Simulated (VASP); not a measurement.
# Electron bands of 1T-PtTe₂ monolayer

1T-PtTe₂ monolayer; a = 3.958 Å in the plane. The bands below were taken from an r²SCAN calculation with spin–orbit coupling by VASP (a plane-wave cutoff of 350 eV and 9 × 9 × 1 k-points). Dots are the computed points. Zero is the top of the valence band.

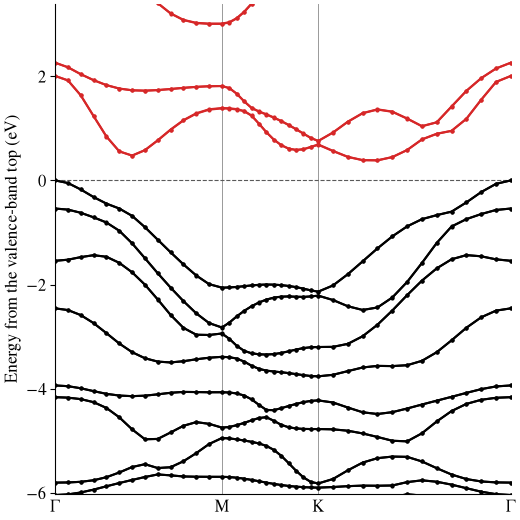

## Read from the plot

1. Where on the path does the valence band peak?
2. Where is the bottom of the conduction band?
3. Is the gap on this path direct, and how large is it?

## Answers

1. At Γ.
2. Between K and Γ (about 31 % of the way from K).
3. Indirect, 0.38 eV; the smallest vertical gap is 1.10 eV.

Run time: 6.8 min on 4 MPI ranks of AMD EPYC 9R45 (Zen 5), shared host (VASP, SCF and bands, r2SCAN+rVV10, spin-orbit, Te2Pt, 3 atoms, k-mesh 9×9×1, cutoff 350 eV).
